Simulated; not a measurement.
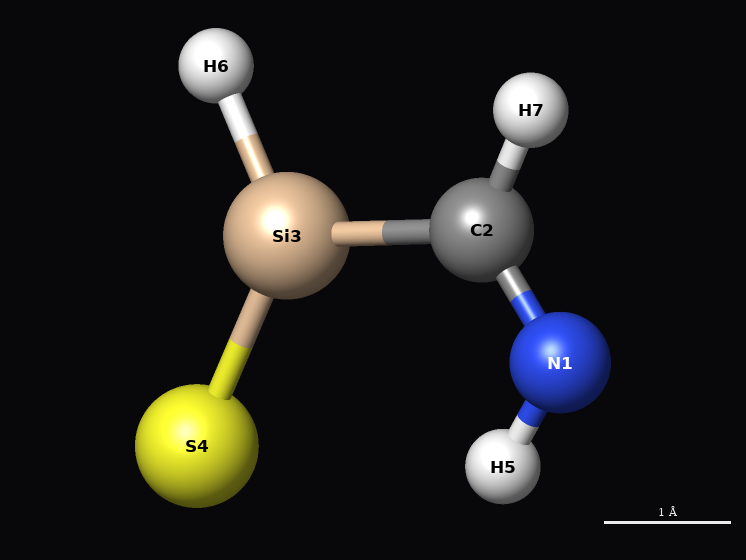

The atoms are numbered. The computed structure is the end point of a PBE0-D4/def2-TZVP optimisation. No frequency run is at hand to confirm it as a minimum.

Give the bond lengths.

```json
{"bond": "N1–C2", "length (Å)": "1.267"}
{"bond": "N1–H5", "length (Å)": "1.027"}
{"bond": "C2–Si3", "length (Å)": "1.884"}
{"bond": "C2–H7", "length (Å)": "1.096"}
{"bond": "Si3–S4", "length (Å)": "1.941"}
{"bond": "Si3–H6", "length (Å)": "1.487"}
```

Time and hardware: the PBE0-D4/def2-TZVP run behind this (7 atoms in its input) took 29 s (wall time) on 2 threads of Arm Neoverse V1. The host was shared with other jobs. The program was a development build.
